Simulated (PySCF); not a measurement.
**CH$_{4}$GaO$_{2}$ (charge +1): density, localisation and related maps**

The calculation's input:

```
import pyscf.grad
from pyscf import gto, dft

molecule = gto.Mole()
molecule.atom = 'mol.xyz'
molecule.verbose = 3
molecule.charge = 1
molecule.max_memory = 3720
molecule.basis = 'def2-tzvpd'
molecule.build()

mf = dft.RKS(molecule, xc='pbe0')
mf = mf.density_fit(auxbasis='def2-universal-jkfit')
mf.conv_tol = 1e-09
mf.grids.level = 3
mf.max_cycle = 100
mf.kernel()
if not mf.converged:
    mf = mf.newton().run(mf.mo_coeff, mf.mo_occ)

e_final = mf.e_tot
print('E(%s) = %.9f' % ('PBE0', e_final))
grad = mf.Gradients().kernel()
dip = mf.dip_moment()
pop, q = mf.mulliken_pop()
```

Run with:

```sh
OMP_NUM_THREADS=2 python calc.py
```

Geometry: PBE0-D3(BJ)/def2-SVP.

Method: PySCF, Gaussian-basis quantum chemistry of an isolated molecule with PySCF, energy and nuclear gradient, functional PBE0.

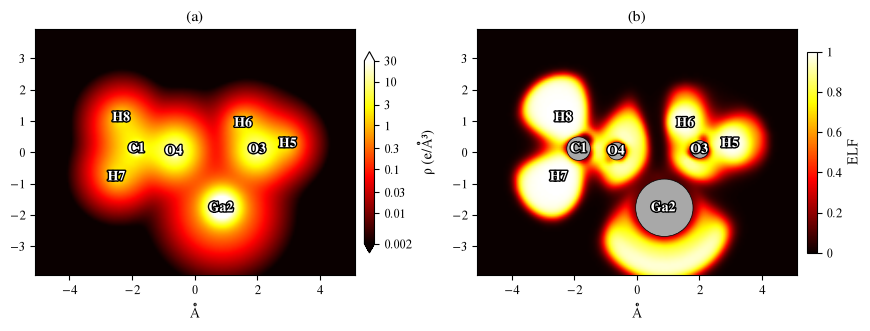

Figure 1. (a) electron density; (b) electron localisation function on the molecular plane. Grey discs cover the atomic cores in the ELF map.

Interpret the plot.

Answer. The plane passes through C, Ga, O and H nuclei. C–O (1.21 Å): ρ at the midpoint is about 3.3 e/Å³; the ELF peaks at about 0.85 between the atoms: a short, multiple covalent bond. Ga–O (2.18 Å): the density is about 0.36 e/Å³ at the midpoint; the ELF peaks at about 0.90 in the valence shell of O, 0.6 Å from its nucleus, and is about 0.20 at the midpoint. O–H (0.97 Å): ρ at the midpoint is about 3.8 e/Å³; the ELF climbs to about 1 towards the hydrogen, as it does in any bond to H; an ordinary covalent bond to hydrogen. C–H (1.11 Å): ρ is about 2.1 e/Å³ halfway; the ELF climbs to about 1 towards the hydrogen: an ordinary covalent bond to hydrogen. The ELF also peaks beside O4, away from the bonds: lone-pair regions.

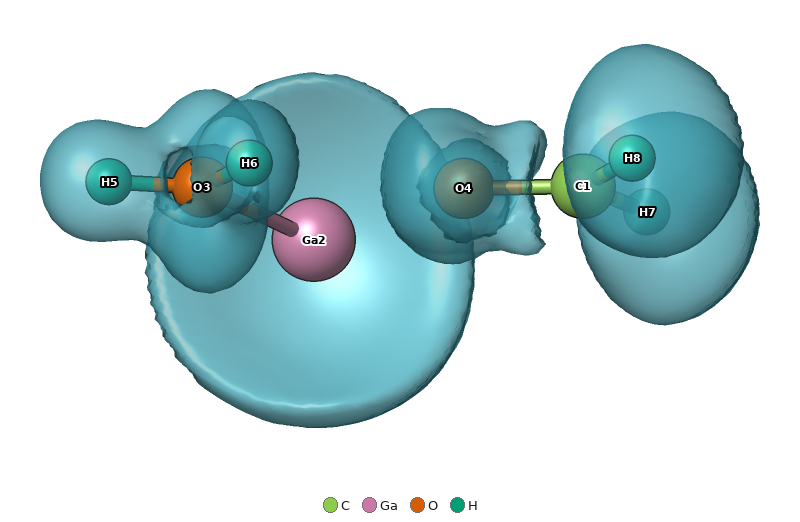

Figure 2. Isosurface of the electron localisation function at 0.75 (cyan), seen from one side. Core shells and regions of very low density are left out.

Describe the localisation domains.

Answer. The surface consists of two regions around hydrogen nuclei, one region on O in which the atom's valence shell and bonds are merged, one lobe on Ga, pointing away from the bonds (lone pairs) and one joined region spread over several atoms (H, O), in which their bonds and any lone pairs are merged.

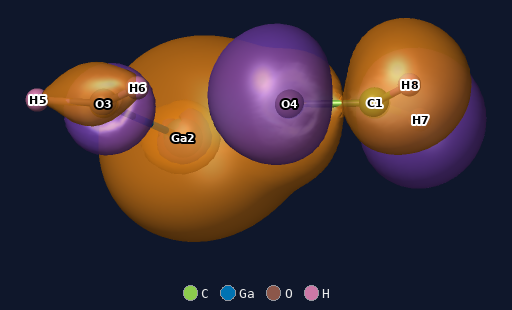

Figure 3. The HOMO−1 at ±0.08 Å⁻³ᐟ² (orange and purple are the two phases), seen from one side.

Describe this orbital and give its energy.

Answer. By Hirshfeld shares it lies mainly on O4 (about 35 %), Ga2 (about 25 %), C1 (about 15 %), H7 (about 10 %) and H8 (about 5 %); it is symmetric in the molecular plane (an in-plane orbital: σ, lone-pair or in-plane π type). Its energy is −13.93 eV.

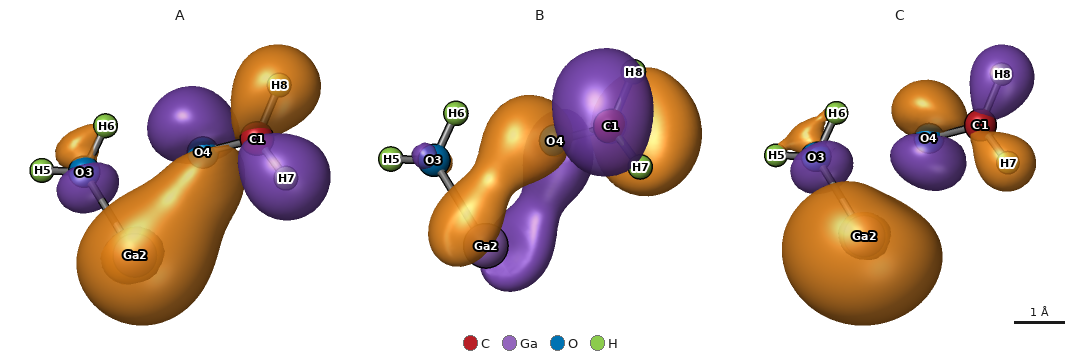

Figure 4. Three frontier orbitals at ±0.1 Å⁻³ᐟ² (orange and purple are the two phases), in no order.

Order the three orbitals by energy and name them.

Answer. A is the HOMO−1 (−13.93 eV). Its weight (Hirshfeld) is mainly on O4 (about 35 %), Ga2 (about 25 %), C1 (about 15 %), H7 (about 10 %) and H8 (about 5 %); it is symmetric in the molecular plane (an in-plane orbital: σ, lone-pair or in-plane π type). C is the HOMO (−12.50 eV). It lies mainly on Ga2 (about 60 %) and O4 (about 20 %); it is symmetric in the molecular plane (an in-plane orbital: σ, lone-pair or in-plane π type). B is the LUMO (−6.65 eV). It lies mainly on C1 (about 50 %), O4 (about 25 %) and Ga2 (about 15 %); it changes sign across the molecular plane (π type); π-antibonding (a node) across C1–O4.

What is the HOMO–LUMO gap?

Answer. 5.85 eV between the orbital energies.

Time and hardware: the PySCF run behind this (8 atoms in its input) took 14 s of wall time on 2 threads of Intel Xeon 6975P-C (Granite Rapids). The host was shared with other jobs.
